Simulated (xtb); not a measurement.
**CoH2Cl5O (charge −2): geometry relaxation (part 1 of 4)**

System: CoH2Cl5O, charge −2, multiplicity 5.
Method: GFN2-xTB (xtb 6.7.1).

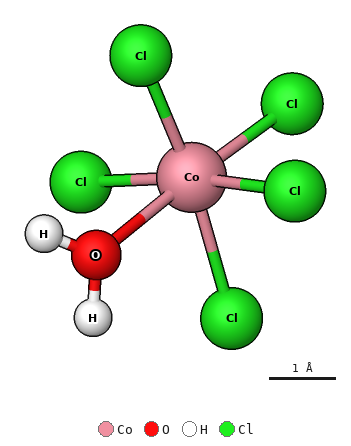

Fig. 1: The starting structure (ball-and-stick view, seen at a tilt). Sticks mark near contacts. Bond lengths as drawn: Cl–Co 2.29 to 2.41 Å, Co–O 2.32 Å and H–O 0.91 to 1.00 Å.

Input (struc.tmol):
```
$coord
      0.096961847455      0.154088268202     -1.238545399341  co
      0.025133357458      0.111456046830      3.152233251227  o
     -0.282079418623     -1.621196042316      3.834613354829  h
     -0.713125947650      1.345371617166      4.105052060525  h
      0.193867003125     -0.007615596282     -5.743973733890  cl
      4.542126815889      0.149345055629     -0.954311692936  cl
     -4.412869548965     -0.206376990070     -1.069660575583  cl
      0.250539889603      4.469863688884     -0.906180368542  cl
      0.054820954875     -4.376397834760     -0.832613330510  cl
$end
```

File .CHRG:
```
-2
```

File .UHF:
```
4
```

Run on 1 thread of Intel Xeon @ 2.70GHz, 189 GiB of memory available, shared host.

Launch command:
```bash
xtb struc.tmol --opt loose | tee run.log
```

Output:
```
* xtb version 6.7.1
   ID    Z sym.   atoms
    1   27 co     1
    2    8 o      2
    3    1 h      3, 4
    4   17 cl     5-9

           -------------------------------------------------
          |                Calculation Setup                |
           -------------------------------------------------

          program call               : xtb struc.tmol --opt loose
          coordinate file            : struc.tmol
          omp threads                :                     1

molecular fragmentation (1/2 indicates fragments):
111211112
# atoms in fragment 1/2:     7     2
 fragment masses (1/2) :      217.75       36.46
CMA distance (Bohr)    :   5.043
constraining FC (au)   :  0.0500

           -------------------------------------------------
          |                 G F N 2 - x T B                 |
           -------------------------------------------------

      * Hamiltonian:
        H0-scaling (s, p, d)           1.850000    2.230000    2.230000
        zeta-weighting                 0.500000
      * Dispersion:
        s8                             2.700000
        a1                             0.520000
        a2                             5.000000
        s9                             5.000000
      * Repulsion:
        kExp                           1.500000    1.000000
        rExp                           1.000000
      * Coulomb:
        alpha                          2.000000
        third order                    shell-resolved
        anisotropic                    true
        a3                             3.000000
        a5                             4.000000
        cn-shift                       1.200000
        cn-exp                         4.000000
        max-rad                        5.000000

          ...................................................
          :                      SETUP                      :
          :.................................................:
          :  # basis functions                  66          :
          :  # atomic orbitals                  60          :
          :  # shells                           22          :
          :  # electrons                        54          :
          :  max. iterations                   250          :
          :  Hamiltonian                  GFN2-xTB          :
          :  restarted?                      false          :
          :  GBSA solvation                  false          :
          :  PC potential                    false          :
          :  electronic temp.          300.0000000     K    :
          :  accuracy                    1.0000000          :
          :  -> integral cutoff          0.2500000E+02      :
          :  -> integral neglect         0.1000000E-07      :
          :  -> SCF convergence          0.1000000E-05 Eh   :
          :  -> wf. convergence          0.1000000E-03 e    :
          :  Broyden damping             0.4000000          :
          :  net charge                         -2          :
          :  unpaired electrons                  4          :
          ...................................................

 iter      E             dE          RMSdq      gap      omega  full diag
   1    -31.9187653 -0.319188E+02  0.579E+00    9.33       0.0  T
   2    -31.6036655  0.315100E+00  0.952E+00    9.48       1.0  T
   3    -31.9991773 -0.395512E+00  0.315E+00    9.03       1.0  T
   4    -32.0143195 -0.151421E-01  0.155E+00    8.24       1.0  T
   5    -32.0161803 -0.186083E-02  0.105E+00    7.98       1.0  T
   6    -32.0185051 -0.232483E-02  0.532E-01    7.99       1.0  T
   7    -32.0186711 -0.165977E-03  0.326E-01    8.11       1.0  T
   8    -32.0187847 -0.113582E-03  0.172E-01    8.16       1.0  T
   9    -32.0188910 -0.106282E-03  0.551E-02    8.19       1.0  T
  10    -32.0188981 -0.714194E-05  0.310E-02    8.19       1.1  T
  11    -32.0188994 -0.134843E-05  0.252E-02    8.19       1.3  T
  12    -32.0189002 -0.747077E-06  0.200E-02    8.19       1.7  T
  13    -32.0189014 -0.117261E-05  0.410E-03    8.19       8.1  T
  14    -32.0189014 -0.407818E-07  0.296E-03    8.19      11.3  T
  15    -32.0189014 -0.279214E-07  0.145E-03    8.19      22.9  T
  16    -32.0189014 -0.402324E-08  0.863E-04    8.19      38.6  T
  17    -32.0189014 -0.177324E-08  0.427E-04    8.19      78.0  T

   *** convergence criteria satisfied after 17 iterations ***

         #    Occupation            Energy/Eh            Energy/eV
      -------------------------------------------------------------
         1        2.0000           -0.7714570             -20.9924
       ...           ...                  ...                  ...
        23        2.0000           -0.1278481              -3.4789
        24        2.0000           -0.1260251              -3.4293
        25        1.5351           -0.1160447              -3.1577
        26        1.3864           -0.1154717              -3.1421
        27        1.0786           -0.1135728              -3.0905
        28        1.0000           -0.0937577              -2.5513
        29        1.0000           -0.0785701              -2.1380 (HOMO)
        30                          0.2223929               6.0516 (LUMO)
        31                          0.3218661               8.7584
        32                          0.3362921               9.1510
        33                          0.3363750               9.1532
        34                          0.3382963               9.2055
       ...                                ...                  ...
        60                          1.2534827              34.1090
      -------------------------------------------------------------
                  HL-Gap            0.3009630 Eh            8.1896 eV
             Fermi-level           -0.0219999 Eh           -0.5986 eV

 SCC (total)                   0 d,  0 h,  0 min,  0.020 sec
 SCC setup                      ...        0 min,  0.000 sec (  0.489%)
 Dispersion                     ...        0 min,  0.000 sec (  0.166%)
 classical contributions        ...        0 min,  0.000 sec (  0.072%)
 integral evaluation            ...        0 min,  0.003 sec ( 17.012%)
 iterations                     ...        0 min,  0.012 sec ( 57.361%)
 molecular gradient             ...        0 min,  0.005 sec ( 23.763%)
 printout                       ...        0 min,  0.000 sec (  1.086%)

         :::::::::::::::::::::::::::::::::::::::::::::::::::::
         ::                     SUMMARY                     ::
         :::::::::::::::::::::::::::::::::::::::::::::::::::::
         :: total energy             -31.979756896657 Eh    ::
         :: gradient norm              0.089794039044 Eh/a0 ::
         :: HOMO-LUMO gap              8.189620053338 eV    ::
         ::.................................................::
         :: SCC energy               -32.018864480710 Eh    ::
         :: -> isotropic ES            0.430223153644 Eh    ::
         :: -> anisotropic ES         -0.042875961980 Eh    ::
         :: -> anisotropic XC         -0.037440068860 Eh    ::
         :: -> dispersion             -0.013345049760 Eh    ::
         :: repulsion energy           0.039107584053 Eh    ::
         :: add. restraining           0.000000000000 Eh    ::
         :: total charge              -2.000000000000 e     ::
         :::::::::::::::::::::::::::::::::::::::::::::::::::::

      -----------------------------------------------------------
     |                   =====================                   |
     |                        A N C O P T                        |
     |                   =====================                   |
     |               Approximate Normal Coordinate               |
     |                Rational Function Optimizer                |
      -----------------------------------------------------------
      -----------------------------------------------------------
     |                   =====================                   |
     |                        A N C O P T                        |
     |                   =====================                   |
     |               Approximate Normal Coordinate               |
     |                Rational Function Optimizer                |
      -----------------------------------------------------------

          ...................................................
          :                      SETUP                      :
          :.................................................:
          :   optimization level             loose          :
          :   max. optcycles                   200          :
          :   ANC micro-cycles                  20          :
          :   degrees of freedom                21          :
          :.................................................:
          :   RF solver                   davidson          :
          :   write xtbopt.log                true          :
          :   linear?                        false          :
          :   energy convergence         0.5000000E-04 Eh   :
          :   grad. convergence          0.4000000E-02 Eh/α :
          :   maxmium RF displ.          1.0000000          :
          :   Hlow (freq-cutoff)         0.1000000E-01      :
          :   Hmax (freq-cutoff)         5.0000000          :
          :   S6 in model hess.         20.0000000          :
          ...................................................

generating ANC from exact Hessian ...
Using Lindh-Hessian (1995)
 Shifting diagonal of input Hessian by    1.3054794447274819E-002
 Lowest  eigenvalues of input Hessian
    0.010000    0.011191    0.012667    0.000000    0.000000    0.000000
    0.000000    0.000000    0.000000    0.013546    0.013637    0.013835
    0.014102    0.014309    0.014791    0.015115    0.022577    0.028241
 Highest eigenvalues
    0.127980    0.130655    0.152319    0.348843    1.160791    1.579386

........................................................................
.............................. CYCLE    1 ..............................
........................................................................

 iter      E             dE          RMSdq      gap      omega  full diag
   1    -32.0189014 -0.320189E+02  0.150E-04    8.19       0.0  T
   2    -32.0189014  0.734630E-10  0.171E-04    8.19     194.5  T
   3    -32.0189014 -0.127777E-09  0.899E-05    8.19     370.7  T
     SCC iter.                  ...        0 min,  0.003 sec
     gradient                   ...        0 min,  0.005 sec
 * total energy  :   -31.9797569 Eh     change       -0.6341878E-09 Eh
   gradient norm :     0.0897881 Eh/α   predicted     0.0000000E+00 (-100.00%)
   displ. norm   :     0.4757033 α      lambda       -0.1348058E-01
   maximum displ.:     0.3359004 α      in ANC's #10, #2, #17, ...

........................................................................
.............................. CYCLE    2 ..............................
........................................................................

 iter      E             dE          RMSdq      gap      omega  full diag
   1    -32.0213463 -0.320213E+02  0.764E-01    8.74       0.0  T
   2    -32.0212734  0.729710E-04  0.462E-01    8.76       1.0  T
   3    -32.0202629  0.101045E-02  0.581E-01    8.82       1.0  T
   4    -32.0216102 -0.134723E-02  0.121E-01    8.80       1.0  T
   5    -32.0216427 -0.325571E-04  0.585E-02    8.80       1.0  T
   6    -32.0216474 -0.464387E-05  0.220E-02    8.80       1.5  T
   7    -32.0216484 -0.105356E-05  0.121E-02    8.79       2.8  T
   8    -32.0216488 -0.383419E-06  0.565E-03    8.79       5.9  T
   9    -32.0216489 -0.815462E-07  0.372E-03    8.79       9.0  T
  10    -32.0216489 -0.428294E-07  0.212E-03    8.79      15.7  T
  11    -32.0216489 -0.153744E-07  0.125E-03    8.79      26.6  T
  12    -32.0216489 -0.449732E-08  0.512E-04    8.79      65.1  T
  13    -32.0216489 -0.776971E-09  0.248E-04    8.79     134.5  T
     SCC iter.                  ...        0 min,  0.009 sec
     gradient                   ...        0 min,  0.005 sec
 * total energy  :   -31.9886546 Eh     change       -0.8897711E-02 Eh
   gradient norm :     0.0236662 Eh/α   predicted    -0.8265573E-02 (  -7.10%)
   displ. norm   :     0.4648443 α      lambda       -0.5196882E-02
   maximum displ.:     0.2756982 α      in ANC's #11, #10, #8, ...

........................................................................
.............................. CYCLE    3 ..............................
........................................................................

 iter      E             dE          RMSdq      gap      omega  full diag
   1    -32.0115830 -0.320116E+02  0.775E-01    8.06       0.0  T
   2    -32.0114164  0.166631E-03  0.476E-01    8.05       1.0  T
   3    -32.0109685  0.447871E-03  0.554E-01    8.12       1.0  T
   4    -32.0120414 -0.107289E-02  0.124E-01    8.09       1.0  T
   5    -32.0120671 -0.256613E-04  0.663E-02    8.10       1.0  T
   6    -32.0120730 -0.593169E-05  0.286E-02    8.10       1.2  T
   7    -32.0120746 -0.158366E-05  0.191E-02    8.10       1.7  T
   8    -32.0120757 -0.109587E-05  0.861E-03    8.10       3.9  T
   9    -32.0120760 -0.245830E-06  0.495E-03    8.10       6.7  T
  10    -32.0120760 -0.670056E-07  0.260E-03    8.10      12.8  T
  11    -32.0120760 -0.222395E-07  0.130E-03    8.10      25.6  T
  12    -32.0120761 -0.532740E-08  0.437E-04    8.10      76.2  T
  13    -32.0120761 -0.389640E-09  0.235E-04    8.10     142.1  T
     SCC iter.                  ...        0 min,  0.009 sec
     gradient                   ...        0 min,  0.005 sec
 * total energy  :   -31.9888418 Eh     change       -0.1871529E-03 Eh
   gradient norm :     0.0684672 Eh/α   predicted    -0.3159910E-02 (1588.41%)
   displ. norm   :     0.2267920 α      lambda       -0.6404962E-02
   maximum displ.:     0.1550597 α      in ANC's #11, #13, #12, ...

........................................................................
.............................. CYCLE    4 ..............................
........................................................................

 iter      E             dE          RMSdq      gap      omega  full diag
   1    -32.0246530 -0.320247E+02  0.457E-01    9.36       0.0  T
   2    -32.0246017  0.513122E-04  0.317E-01    9.38       1.0  T
   3    -32.0244110  0.190697E-03  0.289E-01    9.34       1.0  T
   4    -32.0247819 -0.370856E-03  0.554E-02    9.36       1.0  T
   5    -32.0247839 -0.201778E-05  0.254E-02    9.36       1.3  T
   6    -32.0247846 -0.740899E-06  0.128E-02    9.36       2.6  T
   7    -32.0247849 -0.285228E-06  0.572E-03    9.36       5.8  T
   8    -32.0247850 -0.508082E-07  0.343E-03    9.36       9.7  T
   9    -32.0247850 -0.382556E-07  0.154E-03    9.36      21.6  T
  10    -32.0247850 -0.670077E-08  0.765E-04    9.36      43.6  T
  11    -32.0247850 -0.170607E-08  0.461E-04    9.36      72.2  T
     SCC iter.                  ...        0 min,  0.008 sec
     gradient                   ...        0 min,  0.006 sec
 * total energy  :   -31.9911367 Eh     change       -0.2294938E-02 Eh
   gradient norm :     0.0193165 Eh/α   predicted    -0.3367198E-02 (  46.72%)
   displ. norm   :     0.2114575 α      lambda       -0.1515254E-02
   maximum displ.:     0.1310581 α      in ANC's #6, #11, #2, ...

........................................................................
.............................. CYCLE    5 ..............................
........................................................................

 iter      E             dE          RMSdq      gap      omega  full diag
   1    -32.0229704 -0.320230E+02  0.318E-01    9.18       0.0  T
   2    -32.0229043  0.660916E-04  0.267E-01    9.16       1.0  T
   3    -32.0229839 -0.796486E-04  0.162E-01    9.18       1.0  T
   4    -32.0230773 -0.933796E-04  0.629E-02    9.17       1.0  T
   5    -32.0230845 -0.717132E-05  0.247E-02    9.17       1.3  T
   6    -32.0230854 -0.954447E-06  0.131E-02    9.17       2.5  T
   7    -32.0230857 -0.328067E-06  0.722E-03    9.17       4.6  T
   8    -32.0230859 -0.117684E-06  0.284E-03    9.18      11.7  T
   9    -32.0230859 -0.208255E-07  0.146E-03    9.18      22.8  T
  10    -32.0230859 -0.698115E-08  0.785E-04    9.18      42.5  T
  11    -32.0230859 -0.178043E-08  0.469E-04    9.18      71.1  T
     SCC iter.                  ...        0 min,  0.008 sec
     gradient                   ...        0 min,  0.005 sec
 * total energy  :   -31.9918263 Eh     change       -0.6896311E-03 Eh
   gradient norm :     0.0250878 Eh/α   predicted    -0.7915017E-03 (  14.77%)
   displ. norm   :     0.2171323 α      lambda       -0.1404817E-02
   maximum displ.:     0.1143950 α      in ANC's #8, #5, #11, ...

........................................................................
.............................. CYCLE    6 ..............................
........................................................................
```

The xtb run behind this (9 atoms in its input) took 0.38 s on one thread of Intel Xeon at 2.7 GHz. The machine was shared, so the time is rough.
